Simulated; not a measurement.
BrF2GeHO···HF

Input

```
crystal:
  periodic: [false, false, false]
  atoms:
    - { symbol: Ge, position_ang: [0.0, 0.0, 0.0] }
    - { symbol: F, position_ang: [0.0, 0.0, 2.03] }
    - { symbol: F, position_ang: [1.5842, 0.0, -0.5594] }
    - { symbol: F, position_ang: [-0.7913, 1.3709, -0.5594] }
    - { symbol: O, position_ang: [-0.8337, -1.4443, -0.5894] }
    - { symbol: H, position_ang: [-1.2883, -1.91, 0.183] }
    - { symbol: Br, position_ang: [1.4092, -2.1399, 0.8514] }
    - { symbol: H, position_ang: [0.6522, -0.9904, 1.9769] }
basis:
  gaussian: { orbitals: def2-SVP }
hamiltonian:
  xc: pbe
  dispersion: d4
relax:
  f_tol: 0.15
  max_steps: 25
  restrain:
    - { distance: [0, 6], at: 2.4, k: 30.0 }
    - { distance: [7, 1], at: 0.92, k: 30.0 }
    - { distance: [0, 1], at: 2.88, k: 30.0 }
    - { distance: [7, 6], at: 2.75, k: 30.0 }
output:
  orbitals: {}
```

Launched as:

```sh
dft run input.yaml --threads 4 --pin off --max-ram 5120MiB --backend cpu --events-out ev --progress --plain --runs-dir out
```

The fields are those of the run's last geometry, not of the input's.

Not at a stationary point (largest force 0.7 eV/Å).

The calculation used RKS PBE-D4/def2-SVP.

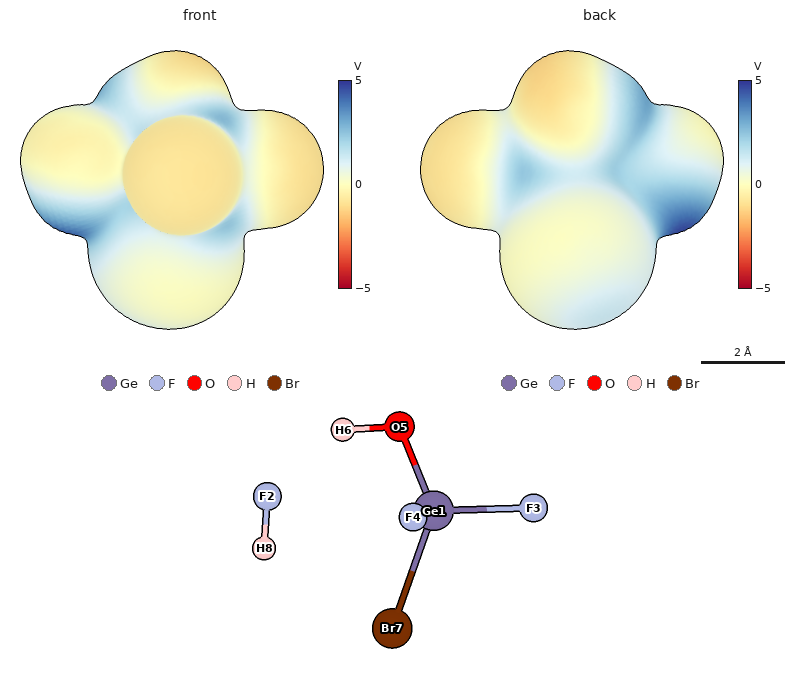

Figure 1. The electrostatic potential painted on the density surface at 0.004 e/bohr³, seen from the front and from behind; the colour scale runs from red (negative) to blue (positive). The bare structure is drawn below in the same view.

Q: Where is the surface potential most negative and most positive?

A: The most negative region (about −1.2 V) lies over O5, the most positive (about +4.4 V) over H8. Br7 shows a σ-hole: about +1.3 V at the tip opposite its bond, against about +0.7 V on its flanks. O5 is a likely acceptor of a hydrogen bond.

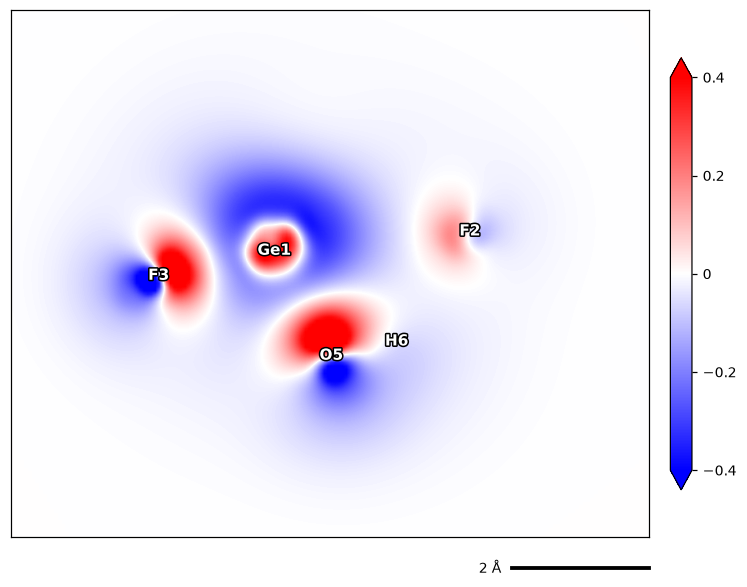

Figure 2. The LUMO on the plane of atoms F3, Ge1 and O5 (values in Å⁻³ᐟ²; the overall sign is arbitrary).

Q: Describe this orbital and give its energy.

A: By Hirshfeld shares it lies mainly on Ge1 (about 35 %), Br7 (about 30 %), O5 (about 10 %), F4 (about 10 %) and F3 (about 10 %). Its energy is −2.96 eV.

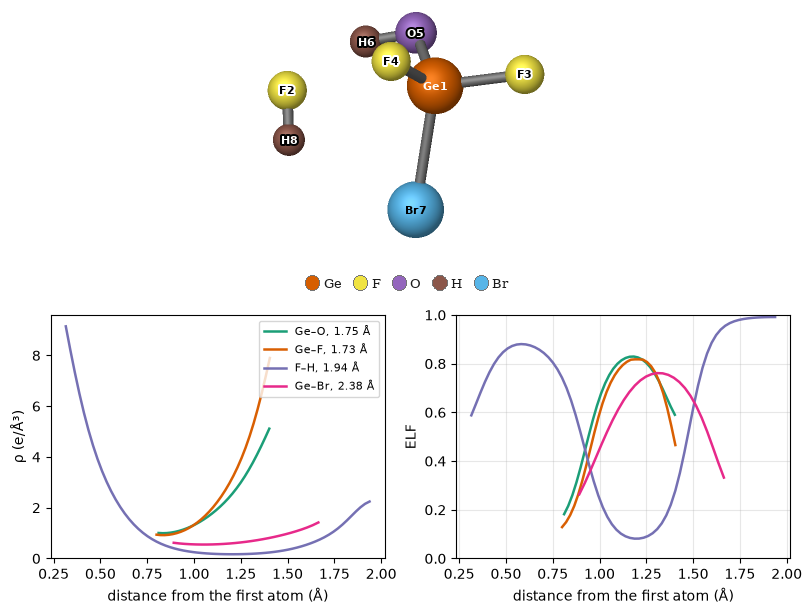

Figure 3. Total electron density and electron localisation function along straight lines between neighbouring atoms. The curves leave out the atomic cores. The structure is drawn too.

Q: What can be read from the curves?

A: Ge–O (1.75 Å): the density is about 1 e/Å³ at the midpoint; the ELF peaks at about 0.85 in the valence shell of O, 0.6 Å from its nucleus, and is about 0.30 at the midpoint.
Ge–F (1.73 Å): the density is about 0.93 e/Å³ at the midpoint; the ELF peaks at about 0.80 in the valence shell of F, 0.5 Å from its nucleus, and is about 0.20 at the midpoint.
F2···H6 (1.94 Å): the density falls to about 0.17 e/Å³ on the way; the ELF dips to about 0.10 between them; by its geometry a hydrogen bond between the two molecules, with no shared pair.
Ge–Br (2.38 Å): ρ at the midpoint is about 0.59 e/Å³; the ELF peaks at about 0.75 in the valence shell of Br, 1.1 Å from its nucleus, and is about 0.70 at the midpoint.

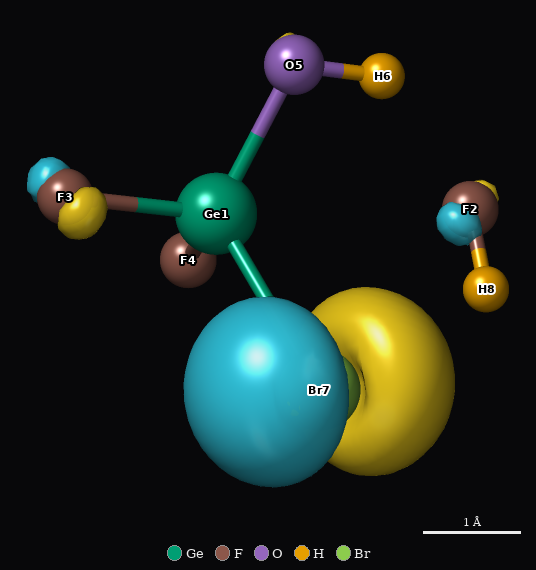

Figure 4. The HOMO−1 at ±0.2 Å⁻³ᐟ² (yellow and cyan are the two phases), seen at an oblique angle.

Q: What is the character of this orbital?

A: By Hirshfeld shares it lies mainly on Br7 (about 85 %); largely a lone pair of Br7. Its energy is −8.00 eV.

Time and hardware: the PBE-D4/def2-SVP relaxation behind this (8 atoms in its input) needed 39 s of wall time on 4 threads of Arm Neoverse V1, with a peak memory of 0.21 GiB. The host was shared, so the time is rough. The program was a development build.
